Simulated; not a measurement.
**GeSe (model cell, started as zinc blende): following an unstable mode**

Which phase does GeSe (model cell, started as zinc blende) fall into along its unstable mode, and how much energy does it gain?

Method: DFT PBEsol, scalar-relativistic, plane waves, PAW.

The structure was built from a prototype and need not be the compound's stable phase.

**1. The starting structure**

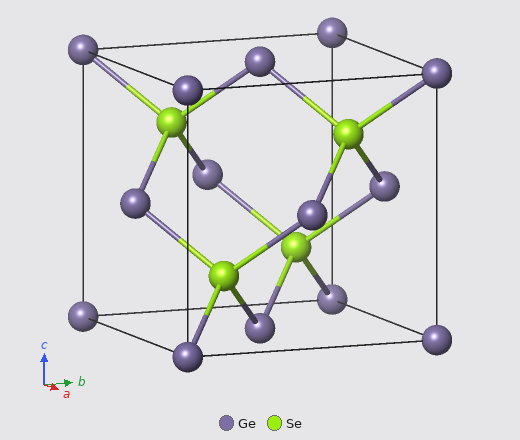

Start, viewed slightly off an axis; germanium purple, selenium green. This picture shows the conventional cell, with its axes. Bonds to atoms that aren't drawn are left out. Some periodic images of atoms are drawn too.

**2. Phonons on a q mesh**

The cell comes from relaxations at this level that are not shown. Stability and thermal properties need the whole zone. Linear response on a 4×4×4 q mesh gives force constants as far as a supercell of that size would.

Contents of input.yaml:

```yaml
crystal:
  lattice:
    - [0.0, 3.1158622116, 3.1158622116]
    - [3.1158622116, 0.0, 3.1158622116]
    - [3.1158622116, 3.1158622116, 0.0]
  atoms:
    - { symbol: Ge, position: [0.0, 0.0, 0.0] }
    - { symbol: Se, position: [0.25, 0.25, 0.25] }
kpoints:
  mp_grid: { grid: [12, 12, 12] }
hamiltonian:
  xc: pbesol
scf:
  occupations: { method: methfessel_paxton, width: 0.15 }
output:
  eigenvalues: true
phonons:
  method: dfpt
  qmesh: [4, 4, 4]
  temperatures: { t_max: 1000, t_step: 50 }
  qpath:
    path:
      - [[0.0, 0.0, 0.0], [-0.5, -0.5, 0.0], [-0.375, -0.375, 0.25]]
      - [[-0.375, 0.0, 0.375], [0.0, 0.0, 0.0], [0.0, 0.0, 0.5], [-0.5, -0.25, 0.25], [-0.5, -0.5, 0.0]]
    npoints: 10
```

Started as:

```sh
dft run input.yaml --threads 4 --pin off --max-ram 7168MiB --backend cpu --events-out ev --progress --plain --runs-dir out
```

Numbers of over 12 decimals in the logs are rounded to 6 here.

The log of the run:

```text
Warning: phonons: the dynamical matrix that this run interpolates holds no multipole term above the dipole-dipole one, and a site of this crystal is no centre of inversion, so its interpolated transverse optical and acoustic branches and sound speeds can stay off near Gamma, and the density of states and the thermodynamics with them. What a run solves at a wave vector of phonons.qpoints, Gamma apart, where the deck admits one, is free of this, and under fd what a larger phonons.supercell samples
Engine: dft, aarch64-unknown-linux-gnu
Pseudopotentials: kind: paw
Pseudopotential: Ge, paw, valence charge 14, recommended cutoff 420 eV (normal), Ge.paw
Pseudopotential: Se, paw, valence charge 16, recommended cutoff 420 eV (normal), Se.paw
Functional definition: PBEsol
  exchange = pbesol_x
  correlation = pbesol_c
Crystal: 2 atoms, lattice volume = 60.501 Å³
Basis set: ecut = 420 eV, 1243 PW (Γ), exchange–correlation on 60×60×60 points (8 copies of the dense FFT grid, shifted against one another)
Bands: 19, of which v1, the nominal top of the filled ones, is band 15 counted from 1 (14 counted from 0)
Symmetry: 24 space group operations
k-points: 72 of 1728 (time reversal used)
Non-local potential: Ge, projectors of the file, l = 0: 2, l = 1: 2, l = 2: 3, l = 3: 1
Non-local potential: Se, projectors of the file, l = 0: 2, l = 1: 2, l = 2: 3, l = 3: 1
PAW form: soft (Blöchl's): semilocal exchange-correlation on the pseudo side does not see the compensation charge
PAW frozen core: Ge, regenerated for the run's functional, and the local potential with it (the file was generated under x = pbe(κ = 0.804, μ = 0.219515), c = pbe(β = 0.066725))
PAW frozen core: Se, regenerated for the run's functional, and the local potential with it (the file was generated under x = pbe(κ = 0.804, μ = 0.219515), c = pbe(β = 0.066725))
PAW one-centre angular grid: Ge, 590 points (default); XC on 64 Gauss nodes
PAW one-centre angular grid: Se, 590 points (default); XC on 64 Gauss nodes
Initial density: superposition of atomic densities (neutral atoms: chi_scale 0, normalization atom), corrected by the library's trained network
Initial wavefunctions: pseudopotential atomic-orbital guess
Functional: x = pbesol(κ = 0.804, μ = 0.123457), c = pbesol(β = 0.046)
SCF iter   1: F=—  HF=-9677.521137 eV  |F-HF|=—  |Δ(HF+E_count)|=         —  Δρ=2.50e-3  dr2=6.86e-3  ethr=1.77e-3  ⟨swp⟩=5.1  Hψ=6080  notcnv=0
preconditioner: auto → none  [metal: Δε(μ)=0.063 eV  Ē_g=9.434 eV  σ=0.150 eV  W_gap=0.34  n_scr=14 (ndim 8)  ℏωp=15.1 eV  f_vac=0.171  D(μ)=0.61/eV (n_scr^D=0)  sad-step TF]
SCF iter   2: F=—  HF=-9677.519523 eV  |F-HF|=—  |Δ(HF+E_count)|=   1.61e-3  S|Δr|=    0.00e0  Δρ=1.21e-3  dr2=1.87e-3  ethr=2.29e-5  ⟨swp⟩=1.2  Hψ=1999  notcnv=0
SCF iter   3: F=—  HF=-9677.519651 eV  |F-HF|=—  |Δ(HF+E_count)|=   1.27e-4  S|Δr|=    0.00e0  Δρ=2.86e-4  dr2=4.23e-5  ethr=6.23e-6  ⟨swp⟩=2.0  Hψ=1691  notcnv=0
SCF iter   4: F=—  HF=-9677.519703 eV  |F-HF|=—  |Δ(HF+E_count)|=   5.22e-5  S|Δr|=    0.00e0  Δρ=8.63e-5  dr2=8.42e-6  ethr=1.41e-7  ⟨swp⟩=2.0  Hψ=2097  notcnv=0
SCF iter   5: F=—  HF=-9677.519709 eV  |F-HF|=—  |Δ(HF+E_count)|=   6.55e-6  S|Δr|=    0.00e0  Δρ=2.26e-5  dr2=3.06e-7  ethr=2.81e-8  ⟨swp⟩=2.0  Hψ=2097  notcnv=0
SCF iter   6: F=—  HF=-9677.519709 eV  |F-HF|=—  |Δ(HF+E_count)|=   3.00e-7  S|Δr|=    0.00e0  Δρ=8.04e-6  dr2=8.86e-8  ethr=1.02e-9  ⟨swp⟩=2.0  Hψ=2459  notcnv=0
SCF iter   7: F=—  HF=-9677.519709 eV  |F-HF|=—  |Δ(HF+E_count)|=   5.87e-9  S|Δr|=    0.00e0  Δρ=2.69e-6  dr2=1.71e-9  ethr=2.95e-10  ⟨swp⟩=2.0  Hψ=2112  notcnv=0
SCF iter   8: F=—  HF=-9677.519709 eV  |F-HF|=—  |Δ(HF+E_count)|=   1.49e-9  S|Δr|=    0.00e0  Δρ=5.07e-7  dr2=1.36e-10  ethr=5.70e-12  ⟨swp⟩=2.0  Hψ=2350  notcnv=0
SCF iter   9: F=—  HF=-9677.519709 eV  |F-HF|=—  |Δ(HF+E_count)|=  1.82e-12  S|Δr|=    0.00e0  Δρ=1.96e-7  dr2=1.39e-11  ethr=1.00e-12  ⟨swp⟩=2.0  Hψ=2021  notcnv=0
SCF iter  10: F=-9677.519709 eV  HF=-9677.519709 eV  |F-HF|=3.64e-12  |Δ(HF+E_count)|=  7.28e-12  S|Δr|=    0.00e0  Δρ=1.61e-8  dr2=1.05e-13  ethr=1.00e-12  ⟨swp⟩=5.0  Hψ=5503  notcnv=0
SCF 1 converged in 10 iterations: F = -9677.519709 eV  dr2 = 1.05e-13
  greatest PAW one-centre occupation: 1.000 electrons in one spin orbital (limit 2), on the Se atom at site 1 (counted from 0), in its partial waves of l = 2
Initial density: read from a saved state, or passed on in memory by an earlier SCF of this step, an earlier step, the calling program or the single point that the run made first
iter 1 solved again at ethr=3.43e-8 eV; its pass at ethr=3.10e-3 eV (dr2=1.03e-5 eV) is discarded
SCF iter   1: F=—  HF=-9677.519709 eV  |F-HF|=—  |Δ(HF+E_count)|=         —  Δρ=1.06e-7  dr2=3.52e-12  ethr=3.43e-8  ⟨swp⟩=3.0  Hψ=9902  notcnv=0
eigensolver tolerance schedule: the retry pair's looser diagonalisation over-reported the residual by 2917157.72 of it (diagonalisation noise at an unbounded share of the residual, at the tolerance the schedule requests for it); recorded, not acted on — ethr = c·dr2/N_el stays at c = 1.0e-1
preconditioner: auto → none  [metal: Δε(μ)=0.045 eV  Ē_g=9.422 eV  σ=0.150 eV  W_gap=0.25  n_scr=14 (ndim 8)  ℏωp=15.1 eV  f_vac=0.167  D(μ)=0.66/eV (n_scr^D=0)]
SCF iter   2: F=—  HF=-9677.519709 eV  |F-HF|=—  |Δ(HF+E_count)|=   4.10e-7  S|Δr|=    0.00e0  Δρ=5.91e-8  dr2=2.85e-12  ethr=1.00e-12  ⟨swp⟩=5.6  Hψ=5571  notcnv=0
SCF iter   3: F=-9677.519709 eV  HF=-9677.519709 eV  |F-HF|=1.82e-12  |Δ(HF+E_count)|=    0.00e0  S|Δr|=    0.00e0  Δρ=3.51e-8  dr2=4.71e-13  ethr=1.00e-12  ⟨swp⟩=1.0  Hψ=3024  notcnv=0
SCF 2 converged in 3 iterations: F = -9677.519709 eV  dr2 = 4.71e-13
phonons: the bands overlap, so this run is a metal and interpolates without the dipole-dipole term. If the crystal is really an insulator or semiconductor, its LO-TO splitting is missing
NSCF: frozen V_eff on 72 k-points
NSCF: frozen V_eff on 163 k-points
DFPT response loops at q = (0, 0, 0) (fractional): preconditioner auto → none (partly filled bands, converged f_vac=0.167); β = 0.50; Broyden in place of MSR1
NSCF: frozen V_eff on 1872 k-points
DFPT response loops at q = (0, 0, 0.25) (fractional): mixed as the last ones told, above
NSCF: frozen V_eff on 952 k-points
DFPT response loops at q = (0, 0, -0.5) (fractional): mixed as the last ones told, above
NSCF: frozen V_eff on 1020 k-points
DFPT response loops at q = (0, 0.25, 0.25) (fractional): mixed as the last ones told, above
NSCF: frozen V_eff on 3456 k-points
DFPT response loops at q = (0, 0.25, -0.5) (fractional): mixed as the last ones told, above
NSCF: frozen V_eff on 1872 k-points
DFPT response loops at q = (0, 0.25, -0.25) (fractional): mixed as the last ones told, above
NSCF: frozen V_eff on 560 k-points
DFPT response loops at q = (0, -0.5, -0.5) (fractional): mixed as the last ones told, above
NSCF: frozen V_eff on 1020 k-points
DFPT response loops at q = (0.25, -0.5, -0.25) (fractional): mixed as the last ones told, above
SCF converged after 10 iterations
Stability not checked: this state was not tested for a lower state beside it, because cold or Methfessel-Paxton smearing, or corrected tetrahedra, fill the levels in a way that the test cannot read (fill_not_monotonic; see scf.lower_state_search)
Free energy (F): -9677.519709 eV
Harris-Foulkes:  -9677.519709 eV  (|F-HF|=3.64e-12)
Internal energy: -9677.518956 eV  (E = F + TS)
E sigma→0 (E₀):  -9677.519521 eV
Entropy (-TS):   -0.000753 eV (-0.377 meV/atom)
Fermi energy:    5.881358 eV
--- Per-component energies (eV) ---
  E_band       = -613.358753
  E_kinetic    = 226.616360
  E_local      = -5384.835387  (includes V_loc(G=0)·N_el)
  E_nonlocal   = -177.980217
  E_hartree    = 2483.736757
  E_xc         = -177.105835
  E_vxc        = -160.908843  (∫ρ·V_xc dr)
  E_paw        = -3840.498870  (= ΣΔE_a)
  E_vpaw       = -83.723919  (= ΣTr[D̂ρ^β])
  E_aug_tail   = -0.000268  (compensation charges beyond the density's cutoff)
  E_ewald      = -2809.377883
  E_core_change = 1.926387  (= ΣΔE_core)
  E_smearing   = -0.000753  (= −TS)
  E_closure    = -0.000000  (closes the sum)
  Σ components = -9677.519709   (vs F -9677.519709, Δ=0.00e0)
--- Band table (eV; the first three rows and the last of 72) ---
  k-point 0: bands = [... 11 lower, 0.1607, 3.4043, 3.4043, 3.4043, 7.0874, 7.0874, 7.0874, 10.6949]
  k-point 1: bands = [... 11 lower, -0.0767, 3.3461, 3.3461, 3.5001, 7.1138, 7.1850, 7.1850, 11.0152]
  k-point 2: bands = [... 11 lower, -0.6396, 3.2007, 3.2007, 3.6192, 7.3505, 7.4271, 7.4271, 11.7542]
  k-point 71: bands = [... 11 lower, -2.8429, 1.4554, 1.5882, 6.0758, 7.5683, 8.3334, 9.6550, 12.1371]
--- Phonons (Γ-DFPT): 2 representative perturbations + reference (Σ response iterations 6) ---
  ASR residual: 2.852e-5 → 0.000e0 eV/Å²; symmetrization residual: 5.525e-6 eV/Å²
  ASR residual per site (eV/Å²): 2.85e-5 9.69e-6
  Γ frequencies (cm⁻¹): 0.00 0.00 0.00 137.09 137.09 137.09
--- Phonons (arbitrary-q DFPT): 8 irreducible q on the 4×4×4 mesh ---
  q = [0.0000, 0.0000, 0.0000] (star 1, of the zone-centre solve; hermiticity 4.23e-6, symmetrization 5.34e-12): -0.00 0.00 0.00 137.09 137.09 137.09
  q = [0.0000, 0.0000, 0.2500] (star 8, 2 solved perturbations on 936 of 1728 k-point pairs; hermiticity 2.82e-6, symmetrization 2.79e-12): -24.20 -24.20 40.28 135.64 135.64 159.21
  q = [0.0000, 0.0000, -0.5000] (star 4, 2 solved perturbations on 476 of 1728 k-point pairs; hermiticity 2.24e-6, symmetrization 6.86e-12): -21.58 -21.58 79.05 134.42 134.42 162.86
  q = [0.0000, 0.2500, 0.2500] (star 6, 4 solved perturbations in 1608 linear systems a pass and spin channel, the states on 510 of 1728 k-point pairs; hermiticity 2.89e-6, symmetrization 8.45e-13): -63.96 -63.96 74.81 115.96 115.96 155.06
  q = [0.0000, 0.2500, -0.5000] (star 24, 4 solved perturbations in 5328 linear systems a pass and spin channel, the states on 1728 of 1728 k-point pairs; hermiticity 3.14e-6, symmetrization 1.02e-12): -45.53 -44.28 100.21 116.61 118.66 152.23
  q = [0.0000, 0.2500, -0.2500] (star 12, 4 solved perturbations in 2892 linear systems a pass and spin channel, the states on 936 of 1728 k-point pairs; hermiticity 2.62e-6, symmetrization 2.75e-12): -56.38 -24.31 76.01 124.46 128.52 151.68
  q = [0.0000, -0.5000, -0.5000] (star 3, 4 solved perturbations in 886 linear systems a pass and spin channel, the states on 280 of 1728 k-point pairs; hermiticity 8.12e-6, symmetrization 2.31e-12): -70.21 -70.21 94.51 94.51 110.87 111.69
  q = [0.2500, -0.5000, -0.2500] (star 6, 4 solved perturbations in 1544 linear systems a pass and spin channel, the states on 510 of 1728 k-point pairs; hermiticity 6.48e-6, symmetrization 7.57e-13): -59.38 -39.74 97.31 107.71 119.88 142.88
  sum rule: each row above includes the acoustic sum rule's correction from the zone centre's row sums; it moved no ω² by more than (0.33 cm⁻¹)²
  mesh force constants: q→R imaginary residual 1.07e-18; ASR residual 2.852e-5 → 0.000e0 eV/Å²; symmetrization residual 8.327e-16 eV/Å²
  interpolated dispersion: 62 rows × 6 modes
  density of states and harmonic sums: on the 20×20×20 q-mesh, interpolated from the force constants of a 4×4×4 supercell (no non-analytic term)
  largest difference from the sums on the solved wave vectors: F 5.58e-3 eV, S 7.43e-6 and C_V 1.85e-6 eV/K
  zero-point energy: 0.029620 eV/cell   skipped modes (ω ≤ 0): 510, of them read as no rigid motion or as one in doubt: 507 (1.994e0 modes/cell left out, lowest -70.52 cm⁻¹)   left out of the sums: 3.32e-1 of the cell's modes: C_V's classical limit lies that fraction below 3 k_B per atom; for a crystal, a wire or a layer, F and S can be off by more, and a phonons.interpolated_qmesh denser along its periods is the remedy for the sampling
```

Wall time 14 min (4 threads of Arm Neoverse N1, shared host); peak memory 4.2 GiB.

The column dr2 measures how far the density is from self-consistency, as an energy; F and HF (Harris–Foulkes) agree once it is small.

This step gave:

| Property | Result |
| --- | --- |
| volume per atom | 30.25 Å³ |
| gap on the k-mesh | 0 eV |
| sum-rule residual before enforcement | 2.85e-5 eV/Å² |
| lowest frequency on the path | -70.52 cm⁻¹ |
| point group | -43m |
| highest frequency on the path or at a solved wavevector | 163.9 cm⁻¹ |
| highest optical mode at the zone centre (no LO-TO term) | 137.1 cm⁻¹ |
| lowest optical zone-centre mode | 137.1 cm⁻¹ |
| lowest mode on the q mesh (acoustic modes at Γ apart) | -70.21 cm⁻¹ |

Frequencies (cm⁻¹) solved at each irreducible wavevector; negative means imaginary. Frequencies by wavevector, by row:

```tsv
q in reciprocal lattice units	star	mode 1	mode 2	mode 3	mode 4	mode 5	mode 6
0 0 0	1	0	0	0	137.1	137.1	137.1
0 0 0.25	8	-24.2	-24.2	40.3	135.6	135.6	159.2
0 0 -0.5	4	-21.6	-21.6	79	134.4	134.4	162.9
0 0.25 0.25	6	-64	-64	74.8	116	116	155.1
0 0.25 -0.5	24	-45.5	-44.3	100.2	116.6	118.7	152.2
0 0.25 -0.25	12	-56.4	-24.3	76	124.5	128.5	151.7
0 -0.5 -0.5	3	-70.2	-70.2	94.5	94.5	110.9	111.7
0.25 -0.5 -0.25	6	-59.4	-39.7	97.3	107.7	119.9	142.9
```

Interpolated from a 4×4×4 q mesh. Phonon branches along the path, in cm⁻¹:

```tsv
point	branch 1	branch 2	branch 3	branch 4	branch 5	branch 6
Γ	0	0	0	137	137	137
X	-70	-70	94	94	111	112
U	-54	-39	100	109	116	143
jump to K	-54	-39	100	109	116	143
Γ	0	0	0	137	137	137
L	-22	-22	79	134	134	163
W	-59	-40	97	108	120	143
X	-70	-70	94	94	111	112
```

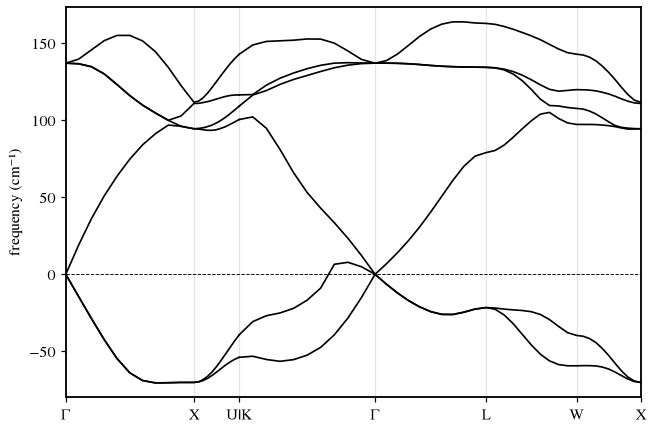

Phonon branches along the path.

Symmetry leaves 8 wavevectors to solve. The lowest mode among them, the acoustic zeros apart, lies at q = (0, -0.5, -0.5) and is imaginary, 70.2i cm⁻¹, so the energy falls along it.

**3. The mode frozen in, largest atomic shift 0 Å**

The mode followed lies at q = (0, -0.5, -0.5) with frequency 70.2i cm⁻¹ and is 2-fold degenerate, the softest among the wavevectors solved. At small amplitude the distorted cell has space group no. 31 by a symmetry search on the positions. The undistorted cell that holds it gives the zero of energy on the same k mesh.

System of this step: GeSe (model cell, started as zinc blende). The structure is cubic, space group F-43m (No. 216). The conventional cell has a = 6.232 Å, b = 6.232 Å, c = 6.232 Å, α = 90.00°, β = 90.00°, γ = 90.00°. Nearest to Ge lie 4 Se at 2.70 Å. Nearest to Se lie 4 Ge at 2.70 Å. Farther neighbours and most contacts between anions are not listed.

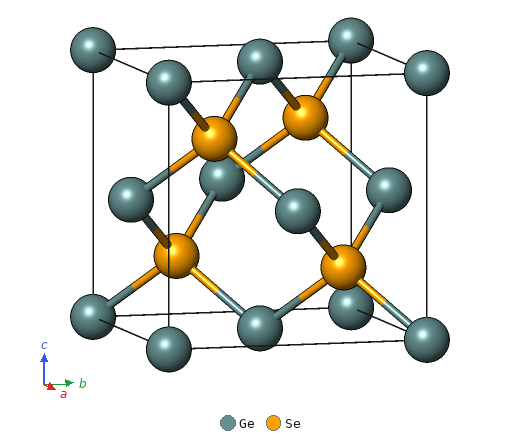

The cell of this step (germanium teal, selenium orange). Bonds to atoms that aren't drawn are left out. Some periodic images of atoms are drawn too.

Contents of input.yaml:

```yaml
crystal:
  lattice:
    - [0.0, -3.1158622116, -3.1158622116]
    - [0.0, 3.1158622116, -3.1158622116]
    - [6.2317244232, 0.0, 0.0]
  atoms:
    - { symbol: Ge, position: [0.5, 0.5, 0.5] }
    - { symbol: Ge, position: [0.0, 0.0, 0.0] }
    - { symbol: Se, position: [0.0, 0.5, 0.75] }
    - { symbol: Se, position: [0.5, 0.0, 0.25] }
kpoints:
  mp_grid: { grid: [8, 8, 6] }
hamiltonian:
  xc: pbesol
scf:
  occupations: { method: methfessel_paxton, width: 0.15 }
output:
  forces: true
  stress: true
  eigenvalues: true
```

The log of the run:

```text
[...]
Crystal: 4 atoms, lattice volume = 121.003 Å³
Basis set: ecut = 420 eV, 2405 PW (Γ), exchange–correlation on 60×60×90 points (8 copies of the dense FFT grid, shifted against one another)
Bands: 36, of which v1, the nominal top of the filled ones, is band 30 counted from 1 (29 counted from 0)
Symmetry: 16 space group operations
[...]
k-points: 60 of 384 (time reversal used)
[...]
k-point 0: bands = [... 26 lower, 3.4038, 3.4039, 3.4039, 4.9913, 5.6981, 7.0873, 7.0873, 7.0875, ... 2 higher]
  k-point 1: bands = [... 26 lower, 3.2438, 3.2438, 3.7065, 4.9973, 5.7721, 6.8683, 7.3396, 7.3396, ... 2 higher]
  k-point 2: bands = [... 26 lower, 2.8780, 2.8780, 4.3231, 4.9957, 5.9195, 6.4439, 7.9763, 7.9763, ... 2 higher]
  k-point 59: bands = [... 26 lower, 1.5878, 1.5878, 6.0754, 6.0754, 7.5682, 7.5682, 8.3332, 8.3332, ... 2 higher]
[key lines of the parts left out:]
SCF converged after 6 iterations
Free energy (F): -19355.043251 eV
Fermi energy:    5.863042 eV
P = ⅓ Tr σ = -0.0113 GPa (-0.113 kbar)
```

Elapsed: 9 s, on 4 threads; peak memory 0.49 GiB; 34 s of CPU time.

This step gave:

```
pressure                         : -0.01127 GPa
energy from the undistorted cell : 0 meV/atom
```

The run ends at a pressure of -0.01 GPa.

**4. The mode frozen in, largest atomic shift 0.32 Å**

The atoms are moved along the unstable eigenvector, the largest shift by 0.32 Å, with the cell fixed.

input.yaml, the sections that differ from step 3:

```yaml
crystal:
  lattice:
    - [0.0, -3.1158622116, -3.1158622116]
    - [0.0, 3.1158622116, -3.1158622116]
    - [6.2317244232, 0.0, 0.0]
  atoms:
    - { symbol: Ge, position: [0.5089436583, 0.5, 0.5] }
    - { symbol: Ge, position: [-0.0089436583, 0.0, 0.0] }
    - { symbol: Se, position: [0.0726200822, 0.5, 0.75] }
    - { symbol: Se, position: [0.4273799178, 0.0, 0.25] }
# kpoints, hamiltonian, scf, output: as in step 3
```

The log of the run:

```text
[...]
Crystal: 4 atoms, lattice volume = 121.003 Å³
Basis set: ecut = 420 eV, 2405 PW (Γ), exchange–correlation on 60×60×90 points (8 copies of the dense FFT grid, shifted against one another)
Bands: 36, of which v1, the nominal top of the filled ones, is band 30 counted from 1 (29 counted from 0)
Symmetry: 4 space group operations
[...]
k-points: 100 of 384 (time reversal used)
[...]
k-point 0: bands = [... 26 lower, 3.3662, 3.5241, 3.6543, 4.7161, 5.7450, 6.8548, 6.9211, 7.6451, ... 2 higher]
  k-point 1: bands = [... 26 lower, 3.2482, 3.3403, 3.8782, 4.7326, 5.7735, 6.6701, 7.1988, 7.8987, ... 2 higher]
  k-point 2: bands = [... 26 lower, 2.9332, 2.9532, 4.3366, 4.7464, 5.8937, 6.3253, 7.8788, 8.4863, ... 2 higher]
  k-point 99: bands = [... 26 lower, 1.6666, 1.6666, 5.7117, 5.7117, 7.5156, 7.5156, 8.5678, 8.5678, ... 2 higher]
[key lines of the parts left out:]
SCF converged after 7 iterations
Free energy (F): -19355.100207 eV
Fermi energy:    5.656330 eV
P = ⅓ Tr σ = 0.1191 GPa (1.191 kbar)
```

Wall time 16 s (4 threads); peak memory 0.59 GiB; 63 s of CPU time.

Numbers from this step:

- pressure: 0.1191 GPa
- energy from the undistorted cell: -14.42 meV/atom

The energy, extrapolated to zero smearing, is -14.42 meV/atom against the undistorted cell.

The run ends at a pressure of 0.12 GPa, with forces up to 0.40 eV/Å.

**5. Energy along the mode, all amplitudes (two of the runs are shown above)**

An imaginary frequency means negative curvature, so the energy should fall and then rise again as anharmonic terms take over.

Numbers from this step:

- depth at the lowest point sampled: 14.42 meV/atom
- largest atomic shift at that point: 0.32 Å

Energy from the parent against largest atomic shift:

```tsv
largest atomic shift (Å)	energy from the parent (meV/atom)
0.000	0
0.040	-0.513
0.080	-2.01
0.140	-5.68
0.220	-11.1
0.320	-14.4
0.450	-3.80
0.600	42.1
```

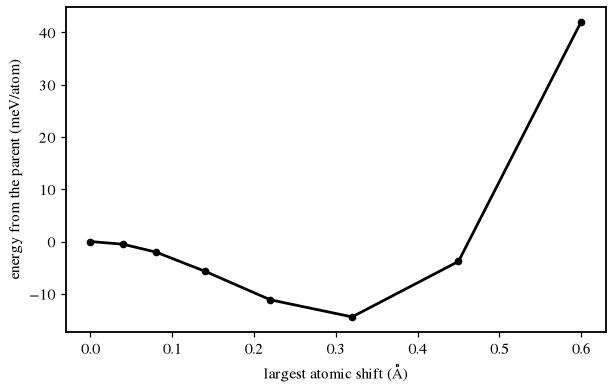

Energy from the parent against largest atomic shift.

Displacement at unit largest shift by atom:

```tsv
atom	x (Å)	y (Å)	z (Å)	size
Ge1	0.000	-0.087	-0.087	0.123
Ge2	0.000	0.087	0.087	0.123
Se3	0.000	-0.707	-0.707	1.000
Se4	0.000	0.707	0.707	1.000
```

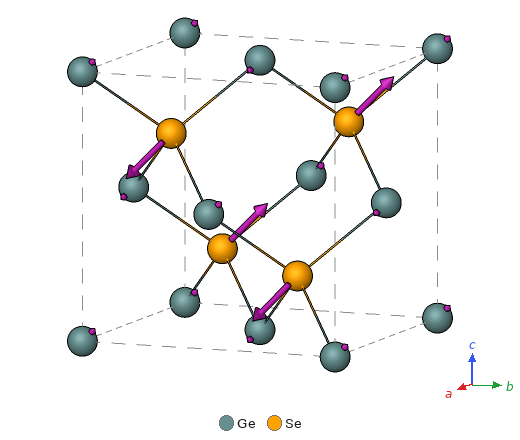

Displacement at unit largest shift as arrows, the longest 1.000 Å. Bonds to atoms that aren't drawn are left out. Some periodic images of atoms are drawn too.

The lowest of the steps tried is at 0.32 Å, 14.4 meV/atom below the parent; the bottom of the well need not coincide with a step.

[end of part 1 of 3]

[Logs are printed without paths, hosts, clocks, repeated set-up lines and the standing remarks that a program may print on its own settings, such as how far it seeks lower states.]

[Hosts, paths, dates, database ids (printed as entryN), source tags and the programs' standing remarks are cut or masked in the printed files.]
